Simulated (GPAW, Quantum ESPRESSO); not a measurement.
# N K-edge XANES of Ta2N (P-3m1)

Aim: the N K edge of Ta2N (P-3m1) by two routes, a Lanczos recursion (XSpectra) and a sum over empty bands (GPAW), to see which features are robust.

Main program and level: Quantum ESPRESSO 7.5; core-hole supercells, plane-wave PAW PBE, without spin-orbit coupling (first program; GPAW 26.7.0 follows as the second).

**1. The structure**

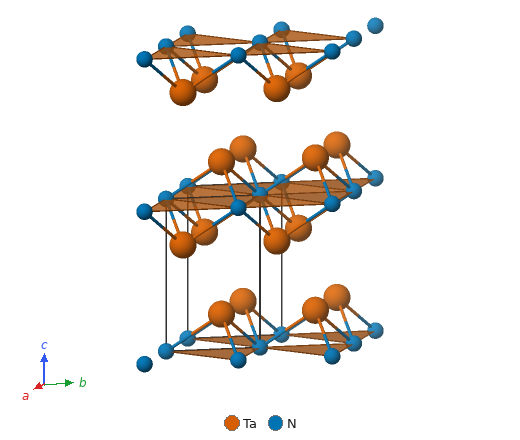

Start, viewed slightly off an axis; tantalum orange, nitrogen blue. 2×2×2 cells are drawn. Bonds to atoms that aren't drawn are left out. Some periodic images of atoms are drawn too.

**2. The field without a hole (Quantum ESPRESSO)**

A plain self-consistent run shows whether there is a gap, which decides the set-up of the core-hole run.

Contents of scf.in:

```
&control
   calculation='scf', prefix='x', pseudo_dir='../pp', outdir='tmp', tprnfor=.true.
/
&system
   ibrav=0, nat=3, ntyp=2, nbnd=20
   ecutwfc=46, ecutrho=360
   occupations='smearing', smearing='mv', degauss=0.015
/
&electrons
   conv_thr=3.0e-08, electron_maxstep=120
   mixing_beta=0.5
/
ATOMIC_SPECIES
Ta 1.0 Ta.pbe-spn-kjpaw.UPF
N3 1.0 N.pbe-n-kjpaw.UPF
CELL_PARAMETERS angstrom
  3.11286151 0.00000000 0.00000000
  -1.55643075 2.69581714 0.00000000
  0.00000000 0.00000000 4.86984100
ATOMIC_POSITIONS crystal
Ta   0.33333333 0.66666667 0.25471100
Ta   0.66666667 0.33333333 0.74528900
N3   0.00000000 0.00000000 0.00000000
K_POINTS automatic
10 10 6 0 0 0
```

Contents of Ta.pbe-spn-kjpaw.ld1.in:

```
&input
   title='Ta', zed=73., rel=1, iswitch=3, dft='PBE',
   config='[Xe] 4f14 6s2 6p0 5d3'
/
&inputp
   file_pseudopw='Ta.pbe-spn-kjpaw.UPF', author='',
   lpaw=.true.,
   pseudotype=3,
   lloc=-1,
   rcloc=2.3,
   which_augfun='PSQ',
   rmatch_augfun_nc=.true.,
   nlcc=.true.,
   new_core_ps=.true.,
   rcore=1.2,
   tm=.true.,
   lgipaw_reconstruction=.true., use_paw_as_gipaw=.true.
/
6
5S  1  0  2.00  0.00  1.00  1.50  0.0
6S  2  0  2.00  0.00  1.00  1.50  0.0
5P  2  1  6.00  0.00  1.10  1.40  0.0
6P  3  1  0.00 -2.40  1.10  1.40  0.0
5D  3  2  3.00  0.00  1.50  1.80  0.0
5D  3  2  0.00  0.05  1.50  1.80  0.0
```

Contents of N.pbe-n-kjpaw.ld1.in:

```
&input
   title='N', zed=7., rel=1, iswitch=3, dft='PBE',
   config='[He] 2s2 2p3'
/
&inputp
   file_pseudopw='N.pbe-n-kjpaw.UPF', author='',
   lpaw=.true.,
   pseudotype=3,
   lloc=-1,
   rcloc=1.2,
   which_augfun='PSQ',
   rmatch_augfun_nc=.true.,
   nlcc=.true.,
   new_core_ps=.true.,
   rcore=0.7,
   tm=.true.,
   lgipaw_reconstruction=.true., use_paw_as_gipaw=.true.
/
4
2S  1  0  2.00  0.00  1.00  1.30  0.0
2S  1  0  0.00  2.00  1.00  1.30  0.0
2P  2  1  3.00  0.00  0.90  1.35  0.0
2P  2  1  0.00  0.05  0.90  1.35  0.0
```

Started as:

```
OMP_NUM_THREADS=1 mpirun --oversubscribe --bind-to none -np 4 pw.x -nk 4 -in scf.in > scf.out
```

The program printed:

```text
     [... banner and references ...]
using ibrav=0 with symmetry is DISCOURAGED, use correct ibrav instead

     G-vector sticks info
     --------------------

     Using Slab Decomposition

     bravais-lattice index     =            0
     lattice parameter (alat)  =       5.8825  a.u.
     unit-cell volume          =     275.7793 (a.u.)^3
     number of atoms/cell      =            3
     number of atomic types    =            2
     number of electrons       =        31.00
     number of Kohn-Sham states=           20
     kinetic-energy cutoff     =      46.0000  Ry
     charge density cutoff     =     360.0000  Ry
     scf convergence threshold =      3.0E-08
     mixing beta               =       0.5000
     number of iterations used =            8  plain     mixing
     Exchange-correlation= SLA  PW   PBX  PBC
                           (   1   4   3   4   0   0   0)

     celldm(1)=   5.882456  celldm(2)=   0.000000  celldm(3)=   0.000000
     celldm(4)=   0.000000  celldm(5)=   0.000000  celldm(6)=   0.000000

     crystal axes: (cart. coord. in units of alat)
               a(1) = (   1.000000   0.000000   0.000000 )
               a(2) = (  -0.500000   0.866025   0.000000 )
               a(3) = (   0.000000   0.000000   1.564426 )

     reciprocal axes: (cart. coord. in units 2 pi/alat)
               b(1) = (  1.000000  0.577350 -0.000000 )
               b(2) = (  0.000000  1.154701  0.000000 )
               b(3) = (  0.000000 -0.000000  0.639212 )

     PseudoPot. #1 for Ta:     Pseudo is Projector augmented-wave + core cor, Zval = 13.0

     ../pp/N.pbe-n-kjpaw.UPF
     Pseudo is Projector augmented-wave + core cor, Zval =  5.0
     Shape of augmentation charge: PSQ
     Using radial grid of 1085 points,  4 beta functions with:
                l(1) =   0
                l(2) =   0
                l(3) =   1
                l(4) =   1
     Q(r) pseudized with 0 coefficients

     atomic species   valence    mass     pseudopotential
     Ta               13.00     1.00000     Ta( 1.00)
     N3                5.00     1.00000     N ( 1.00)

     12 Sym. Ops., with inversion, found

   Cartesian axes

     site n.     atom                  positions (alat units)
         1        Ta     tau(   1) = (  -0.0000000   0.5773503   0.3984765  )
         2        Ta     tau(   2) = (   0.5000000   0.2886751   1.1659494  )
         3        N3     tau(   3) = (   0.0000000   0.0000000   0.0000000  )

     number of k points=    72  Marzari-Vanderbilt smearing, width (Ry)=  0.0150
                       cart. coord. in units 2pi/alat
        k(    1) = (   0.0000000   0.0000000   0.0000000), wk =   0.0033333
        k(    2) = (   0.0000000   0.0000000   0.1065354), wk =   0.0066667
        k(    3) = (   0.0000000   0.0000000   0.2130707), wk =   0.0066667
        k(    4) = (   0.0000000   0.0000000  -0.3196061), wk =   0.0033333
        k(    5) = (   0.0000000   0.1154701   0.0000000), wk =   0.0200000
[...]
k(   70) = (  -0.1000000   0.5196152  -0.2130707), wk =   0.0400000
        k(   71) = (  -0.2000000   0.4618802  -0.1065354), wk =   0.0400000
        k(   72) = (  -0.2000000   0.4618802  -0.2130707), wk =   0.0400000

     Dense  grid:    31813 G-vectors     FFT dimensions: (  36,  36,  60)

     Smooth grid:    11607 G-vectors     FFT dimensions: (  25,  25,  40)

     Initial potential from superposition of free atoms

     starting charge      30.9983, renormalised to      31.0000
     Starting wfcs are   24 randomized atomic wfcs
     Checking if some PAW data can be deallocated...

     per-process dynamical memory:    34.9 Mb

     Self-consistent Calculation

     iteration #  1     ecut=    46.00 Ry     beta= 0.50
     Davidson diagonalization with overlap
     ethr =  1.00E-02,  avg # of iterations =  2.0

     total energy              =   -1482.48422646 Ry
[...]
End of self-consistent calculation

          k = 0.0000 0.0000 0.0000 (  1459 PWs)   bands (ev):

   -49.1895 -49.1137 -16.1756 -15.4603 -15.4603 -15.3350 -15.3350 -15.2213
     2.0911  11.1256  13.4621  13.4621  14.5209  18.8661  19.2919  19.2919
    19.7355  19.7986  19.7986  20.6588

          k = 0.0000 0.0000 0.1065 (  1442 PWs)   bands (ev):

   -49.1844 -49.1187 -16.1161 -15.4521 -15.4521 -15.3431 -15.3431 -15.2897
     2.1455  10.9469  13.4175  13.4175  14.8773  18.3556  18.9949  18.9949
    20.0580  20.0580  20.2802  21.1522

          k = 0.0000 0.0000 0.2131 (  1466 PWs)   bands (ev):

   -49.1708 -49.1326 -15.9518 -15.4725 -15.4304 -15.4304 -15.3651 -15.3651
[...]
20.9345  20.9345  20.9424  21.8550

          k = 0.0000 0.0000-0.3196 (  1460 PWs)   bands (ev):

[...]
21.2628  21.3705  21.8070  21.8070

          k = 0.0000 0.1155 0.0000 (  1457 PWs)   bands (ev):

[...]
19.4967  19.5655  20.7540  21.2984

          k = 0.0000 0.1155 0.1065 (  1455 PWs)   bands (ev):

[...]
k = 0.0000 0.1155-0.3196 (  1462 PWs)   bands (ev):

[...]
k = 0.0000 0.2309-0.3196 (  1460 PWs)   bands (ev):

[...]
k = 0.0000 0.3464-0.3196 (  1452 PWs)   bands (ev):

[...]
k = 0.0000 0.4619-0.3196 (  1450 PWs)   bands (ev):

[...]
k = 0.0000-0.5774 0.0000 (  1432 PWs)   bands (ev):

[...]
k = 0.0000-0.5774 0.1065 (  1450 PWs)   bands (ev):

[...]
k = 0.0000-0.5774 0.2131 (  1452 PWs)   bands (ev):

[...]
k = 0.0000-0.5774-0.3196 (  1464 PWs)   bands (ev):

[...]
k = 0.3000 0.5196 0.0000 (  1444 PWs)   bands (ev):

[...]
k = 0.3000 0.5196 0.1065 (  1441 PWs)   bands (ev):

[...]
k = 0.3000 0.5196 0.2131 (  1441 PWs)   bands (ev):

[...]
k = 0.0000 0.3464-0.2131 (  1455 PWs)   bands (ev):

[...]
k = 0.0000 0.4619-0.1065 (  1450 PWs)   bands (ev):

[...]
k = 0.0000 0.4619-0.2131 (  1458 PWs)   bands (ev):

[...]
k =-0.1000 0.2887-0.1065 (  1456 PWs)   bands (ev):

[...]
k =-0.1000 0.2887-0.2131 (  1460 PWs)   bands (ev):

[...]
k =-0.1000 0.4041-0.1065 (  1455 PWs)   bands (ev):

[...]
k =-0.1000 0.4041-0.2131 (  1451 PWs)   bands (ev):

[...]
k =-0.1000 0.5196-0.1065 (  1445 PWs)   bands (ev):

[...]
k =-0.1000 0.5196-0.2131 (  1450 PWs)   bands (ev):

[...]
21.1998  21.7828  22.8466  23.5707

          k =-0.2000 0.4619-0.1065 (  1457 PWs)   bands (ev):

[...]
2.9312  11.4912  12.7571  13.0600  16.0276  16.7708  17.2856  20.3776
    21.2515  21.6975  22.7774  23.5436

          k =-0.2000 0.4619-0.2131 (  1449 PWs)   bands (ev):

   -49.1229 -49.1102 -16.0071 -15.9959 -15.7313 -15.6228 -15.4922 -15.3767
     2.9298  11.5102  12.5925  13.0286  16.5410  17.0117  17.4457  20.0273
    20.0703  21.5790  23.0663  23.9620

     the Fermi energy is    19.5175 ev

!    total energy              =   -1482.67717620 Ry
     total all-electron energy =    -62529.388996 Ry
     estimated scf accuracy    <       0.00000001 Ry
     smearing contrib. (-TS)   =      -0.00055731 Ry
     internal energy E=F+TS    =   -1482.67661889 Ry

     The total energy is F=E-TS. E is the sum of the following terms:
     one-electron contribution =     -23.03012226 Ry
     hartree contribution      =      32.17304590 Ry
     xc contribution           =     -87.22451369 Ry
     ewald contribution        =    -216.94554307 Ry
     one-center paw contrib.   =   -1187.64948576 Ry

     convergence has been achieved in   9 iterations

     Forces acting on atoms (cartesian axes, Ry/au):

     atom    1 type  1   force =     0.00000000    0.00000000   -0.00334442
     atom    2 type  1   force =    -0.00000000   -0.00000000    0.00334442
     atom    3 type  2   force =     0.00000000    0.00000000    0.00000000

     Total force =     0.004730     Total SCF correction =     0.000604
     SCF correction compared to forces is large: reduce conv_thr to get better values

     XML data file, charge density, pseudopotentials, collected wavefunctions

=------------------------------------------------------------------------------=
   JOB DONE.
=------------------------------------------------------------------------------=
```

Wall time 11 s (4 MPI ranks of Arm Neoverse V1, shared host); peak memory 0.1 GiB.

Absorbing atoms carry a label of their own (element plus a letter or digit), as the spectrum program needs them as separate species.

The mesh shows no gap, so the system is treated as a metal and the core electron is put at the Fermi level (neutral cell).

**3. Spectrum without a core hole, N atom 3 (Quantum ESPRESSO)**

Without a hole the spectrum is the empty density of states of the right symmetry on the absorber, weighted by matrix elements. It needs only the small cell and serves as the baseline.

The absorber has 6 Ta at 2.18 Å (octahedral, site symmetry -3m).

Contents of xspectra.in:

```
&input_xspectra
   calculation='xanes_dipole', edge='K'
   prefix='x', outdir='tmp', xiabs=2, xe0=19.5175
   xonly_plot=.false., x_save_file='xanes.sav'
   xniter=3000, xcheck_conv=20, xerror=0.005
   xcoordcrys=.false., xepsilon(1)=1, xepsilon(2)=0, xepsilon(3)=0
/
&plot
   xnepoint=413, xemin=-10, xemax=45, terminator=.true., cut_occ_states=.true.
   xgamma=0.4
/
&pseudos
   filecore='../N.wfc'
/
&cut_occ
   cut_desmooth=0.1, cut_stepl=0.05, cut_stepu=0.05, cut_ierror=1e-5
/
11 11 6 0 0 0
```

Started as:

```
OMP_NUM_THREADS=1 mpirun --oversubscribe --bind-to none -np 4 xspectra.x -nk 4 -in xspectra.in > xspectra.out
```

The program printed:

```text
     [... banner and references ...]
Reading input_file

     calculation: xanes_dipole

     xepsilon  [cartesian coordinates]:   1.000000   0.000000   0.000000

     xonly_plot: FALSE
        => complete calculation: Lanczos + spectrum plot

     filecore (core-wavefunction file): ../N.wfc

     main plot parameters:
        cut_occ_states: TRUE
        gamma_mode:  constant
        -> using xgamma [eV]:  0.40
        xemin [eV]: -10.00
        xemax [eV]:  45.00
        xnepoint:  413
        xe0 [eV]:  19.517500 (energy zero read in input file)

[...]
Results of STEP 1 successfully written in x_save_file
     x_save_file name:
     ->  xanes.sav
     x_save_file version:  2

     ... End STEP 1 ...

     ... Begin STEP 2 ...

     The spectrum is calculated using the following parameters:
        xe0 [eV]:   19.5175
        the occupied states are elimintate from the spectrum
        xemin [eV]: -10.00
        xemax [eV]:  45.00
        xnepoint:  413
        constant broadening parameter [eV]:    0.400
        Core level energy [eV]:  -409.9
         (from electron binding energy of neutral atoms in X-ray data booklet)

     Cross-section successfully written in xanes.dat

     ... End STEP 2 ...

                                END JOB XSpectra
```

Run time: 76 s. Hardware: 4 MPI ranks; peak memory 0.1 GiB.

The N K spectrum, N atom 3, no core hole (energy from the energy zero of the input (xe0, at the border of filled and empty states); intensity scaled to a mean of 1 over the first 20 eV; the points at xe0, where the cut of filled states can leave a spike, are interpolated; polarised curves are means over the symmetry-equivalent atoms):

```csv
E (eV),isotropic,ε ⊥ c,ε ∥ c
-2.0,0.07,0.07,0.07
-0.5,0.22,0.23,0.20
1.0,1.17,1.23,1.04
2.5,1.36,1.32,1.45
4.0,1.31,1.17,1.60
5.5,1.60,1.71,1.39
7.0,1.19,1.32,0.92
8.5,0.95,0.86,1.14
10.0,1.27,1.22,1.37
11.5,0.79,0.80,0.76
13.0,0.97,1.17,0.57
14.5,0.75,0.75,0.75
16.0,0.69,0.68,0.73
17.5,0.57,0.53,0.64
19.0,0.38,0.37,0.40
20.5,0.49,0.46,0.55
22.0,0.56,0.43,0.83
23.5,0.65,0.56,0.83
25.0,0.55,0.51,0.62
26.5,0.64,0.71,0.52
28.0,0.61,0.75,0.34
29.5,0.77,0.93,0.44
31.0,0.67,0.74,0.55
```

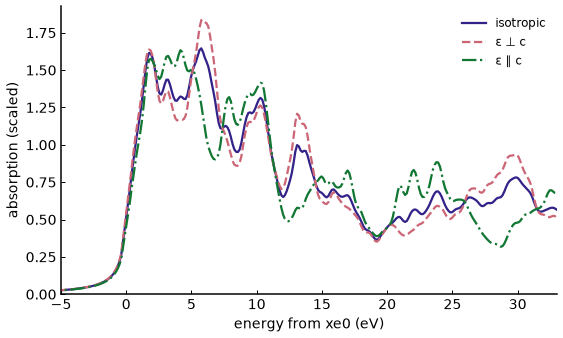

The N K edge, N atom 3, no core hole: main maxima at 1.7, 3.1 and 5.8 eV.

Main maxima below 24 eV (height): 1.7 eV (1.61), 3.1 eV (1.44), 5.8 eV (1.65), 10.3 eV (1.31), 13.1 eV (1.00) and 15.9 eV (0.70). A K edge sees empty p states; the first features are N p mixed into the empty d states of the Ta neighbours, and the broad ones above probably into the cations' higher empty bands.

**4. Another broadening**

The final state's lifetime shortens with energy, so measured features broaden above the edge; the saved Lanczos coefficients are redrawn with a width that grows.

Contents of xspectra_plot.in:

```
&input_xspectra
   calculation='xanes_dipole', edge='K'
   prefix='x', outdir='tmp', xiabs=2, xe0=19.5175
   xonly_plot=.true., x_save_file='xanes.sav'
   xniter=3000, xcheck_conv=20, xerror=0.005
   xcoordcrys=.false., xepsilon(1)=1, xepsilon(2)=0, xepsilon(3)=0
/
&plot
   xnepoint=413, xemin=-10, xemax=45, terminator=.true., cut_occ_states=.true.
   gamma_mode='variable', gamma_energy(1)=4, gamma_energy(2)=25, gamma_value(1)=0.3, gamma_value(2)=2.5
/
&pseudos
   filecore='../N.wfc'
/
&cut_occ
   cut_desmooth=0.1, cut_stepl=0.05, cut_stepu=0.05, cut_ierror=1e-5
/
11 11 6 0 0 0
```

Started as:

```
OMP_NUM_THREADS=1 xspectra.x -in xspectra_plot.in > xspectra_plot.out
```

The program printed:

```text
     [... banner and references ...]
Reading input_file
     -------------------------------------------------------------------------

     calculation: xanes_dipole

     xonly_plot: TRUE
        => only the spectrum plot

     main plot parameters:
        cut_occ_states: TRUE
        gamma_mode:  variable
        -> first, constant up to point ( 4.00, 0.30) [eV]
        -> then, linear up to point (25.00, 2.50) [eV]
        -> finally, constant up to xemax
        xemin [eV]: -10.00
        xemax [eV]:  45.00
        xnepoint:  413
[...]
xemin [eV]: -10.00
        xemax [eV]:  45.00
        xnepoint:  413
        energy-dependent broadening parameter:
         -> first, constant up to point ( 4.00, 0.30) [eV]
         -> then, linear up to point (25.00, 2.50) [eV]
         -> finally, constant up to xemax
        Core level energy [eV]:  -409.9
         (from electron binding energy of neutral atoms in X-ray data booklet)

     Cross-section successfully written in xanes.dat

     -------------------------------------------------------------------------
                                END JOB XSpectra
     -------------------------------------------------------------------------
[key lines of the parts left out:]
Fermi level [eV]:  19.8758
```

The job ended after 14 s (1 MPI rank; peak memory 0.1 GiB).

With a Lorentzian half width 0.3 eV up to 4 eV, rising linearly to 2.5 eV at 25 eV, the maxima are 1.7 eV (1.72), 3.1 eV (1.49), 4.2 eV (1.33), 5.6 eV (1.58) and 9.9 eV (1.13).

**5. Reference energy of the supercell (Quantum ESPRESSO)**

The photon energy needs a difference of total energies, so the cell and mesh of the coming hole run are first run without a hole.

Contents of scf.in:

```
&control
   calculation='scf', prefix='x', pseudo_dir='../pp', outdir='tmp', tprnfor=.true.
/
&system
   ibrav=0, nat=12, ntyp=2, nbnd=76
   ecutwfc=46, ecutrho=360
   occupations='smearing', smearing='mv', degauss=0.015
/
&electrons
   conv_thr=1.2e-07, electron_maxstep=120
   mixing_beta=0.5
/
ATOMIC_SPECIES
Ta 1.0 Ta.pbe-spn-kjpaw.UPF
N 1.0 N.pbe-n-kjpaw.UPF
CELL_PARAMETERS angstrom
  -3.11286151 0.00000000 -4.86984100
  3.11286151 0.00000000 -4.86984100
  3.11286151 -5.39163429 0.00000000
ATOMIC_POSITIONS crystal
Ta   0.70597783 0.03931117 0.66666667
Ta   0.70597783 0.03931117 0.16666667
Ta   0.20597783 0.53931117 0.66666667
Ta   0.20597783 0.53931117 0.16666667
Ta   0.29402217 0.96068883 0.83333333
Ta   0.29402217 0.96068883 0.33333333
Ta   0.79402217 0.46068883 0.83333333
Ta   0.79402217 0.46068883 0.33333333
N    0.00000000 0.00000000 0.00000000
N    0.00000000 0.00000000 0.50000000
N    0.50000000 0.50000000 0.00000000
N    0.50000000 0.50000000 0.50000000
K_POINTS automatic
6 6 6 0 0 0
```

Started as:

```
OMP_NUM_THREADS=1 mpirun --oversubscribe --bind-to none -np 4 pw.x -nk 4 -in scf.in > scf.out
```

The program printed:

```text
     [... banner and references ...]
[banner, memory and clock lines left out]
Found identity + (  0.0000  0.0000  0.5000) symmetry
     This is a supercell, fractional translations are disabled
     using ibrav=0 with symmetry is DISCOURAGED, use correct ibrav instead

     G-vector sticks info

     bravais-lattice index     =            0
     lattice parameter (alat)  =      10.9221  a.u.
     unit-cell volume          =    1103.1171 (a.u.)^3
[...]
atom    1 type  1   force =     0.00000000   -0.00143300   -0.00818198
     atom    2 type  1   force =     0.00001372   -0.00143526   -0.00818494
     atom    3 type  1   force =    -0.00000000   -0.00144708   -0.00818147
[...]
atom   11 type  2   force =     0.00000000   -0.00000000   -0.00000000
     atom   12 type  2   force =     0.00000000    0.00000000   -0.00000000

     Total force =     0.023500     Total SCF correction =     0.000198

     XML data file, charge density, pseudopotentials, collected wavefunctions
[key lines of the parts left out:]
!    total energy              =   -5930.70963915 Ry
the Fermi energy is    19.4999 ev
convergence has been achieved in  10 iterations
```

Wall time 3.9 min (4 MPI ranks); peak memory 0.35 GiB; 16 min of CPU time.

Reference energy: -3403022.724 eV with the cores included.

(Continued in part 2 of 5.)

[Banner, clock and machine lines of the logs are left out without a mark of their own.]

[Logs are printed without paths, hosts, clocks, repeated set-up lines and the standing remarks that a program may print on its own settings, such as how far it seeks lower states.]

[Hosts, paths, dates, database ids (printed as entryN), source tags and the programs' standing remarks are cut or masked in the printed files.]

[Lists of maxima count a maximum above −3 eV only where it reaches 4 % of the highest in the window and stands out from its surroundings by 2 % of it (1.5 % where it reaches 55 %); shoulders and weaker maxima are passed over, and of the rest the first, up to two pre-edge ones and the few strongest are named.]
